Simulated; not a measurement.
System: CH3AlF2O.

Input

```
crystal:
  periodic: [false, false, false]
  atoms:
    - {symbol: Al, position_ang: [-0.892170, 0.323746, 0.604965]}
    - {symbol: O, position_ang: [1.032542, 0.217047, 0.535930]}
    - {symbol: C, position_ang: [1.081763, -0.317882, -0.581072]}
    - {symbol: H, position_ang: [-0.989744, -0.750930, -0.619673]}
    - {symbol: F, position_ang: [-1.304974, 1.857227, 0.162544]}
    - {symbol: F, position_ang: [-1.285322, -0.245401, 2.097055]}
    - {symbol: H, position_ang: [0.820943, 0.226800, -1.497329]}
    - {symbol: H, position_ang: [1.536862, -1.310506, -0.702420]}
basis:
  gaussian: {orbitals: def2-TZVPP}
hamiltonian: {xc: pbe0, dispersion: d4}
output: {orbitals: {seedname: orbitals}}
```

Command:

```sh
dft run in.yaml --threads 4 --pin off --events-out ev --progress --plain --max-ram 9574MiB
```

A transition-state structure; geometry: PBE0-D4/def2-TZVP.

These are results of an electronic-structure code, RKS PBE0-D4/def2-TZVPP, not measurements.

**What can the converged electron density and electron localisation function tell about the bonding?**

Al–F (1.64 Å): the density is about 0.92 e/Å³ at the midpoint; the ELF peaks at about 0.85 in the valence shell of F, 0.6 Å from its nucleus, and is about 0.40 at the midpoint.
C–Al (2.39 Å): ρ at the midpoint is about 0.35 e/Å³; the ELF peaks at about 0.65 in the valence shell of C, 0.7 Å from its nucleus, and is about 0.30 at the midpoint.
C–H (1.10 Å): ρ is about 2.2 e/Å³ halfway; the ELF climbs to about 1 towards the hydrogen, as it does in any bond to H: a covalent bond by its length.

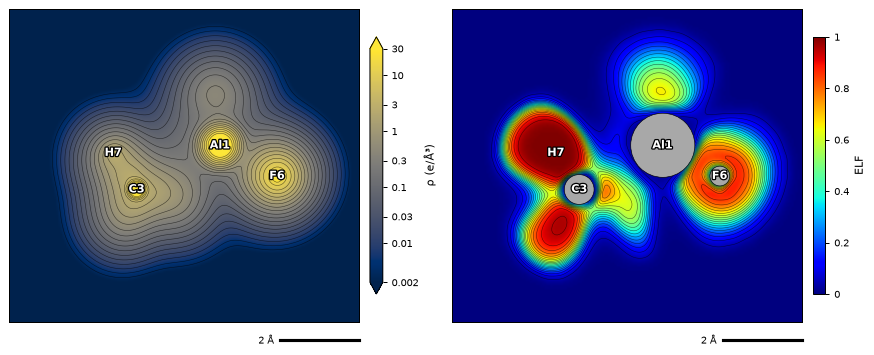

Computed electron density and electron localisation function on the plane of atoms Al1, C3 and H7, in this order. Grey discs cover the atomic cores in the ELF map. 

The PBE0-D4/def2-TZVPP run behind this (8 atoms in its input) needed 1.7 s of wall time on 4 threads of Arm Neoverse V2. The host was shared, so the time is rough. The program was a development build.
